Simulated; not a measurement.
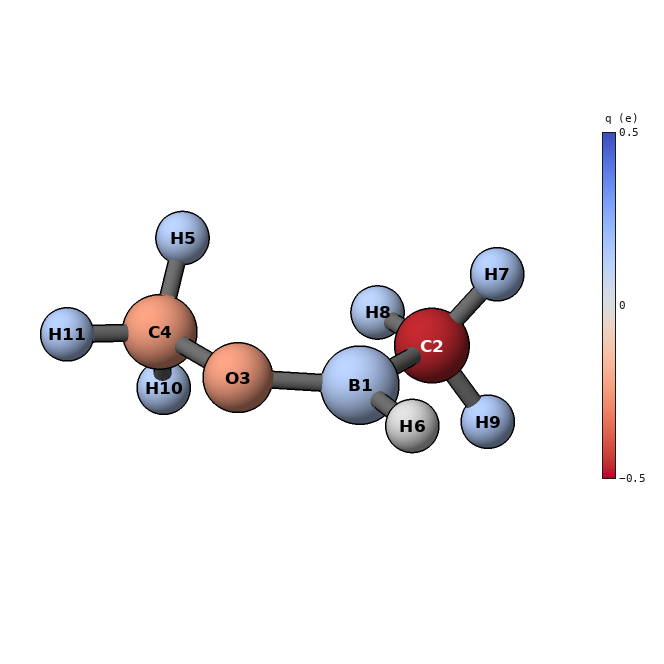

Atoms are coloured by their Mulliken charges. The geometry was computed by an optimisation with PBE0-D4/def2-TZVP. No frequency run is at hand to confirm it as a minimum. Method: RKS PBE0-D4/def2-TZVP.

Give the Mulliken charges atom by atom.

```tsv
atom	value (e)
B1	0.13
C2	−0.47
O3	−0.23
C4	−0.24
H5	0.13
H6	0.00
H7	0.14
H8	0.12
H9	0.14
H10	0.13
H11	0.14
```

Mulliken values depend strongly on the basis set and can even reverse the polarity of a bond.

Timing: the PBE0-D4/def2-TZVP run behind this (11 atoms in its input) took 46 s of wall time on 4 threads of Arm Neoverse V1. The host was shared, so the time is rough. The program was a development build.
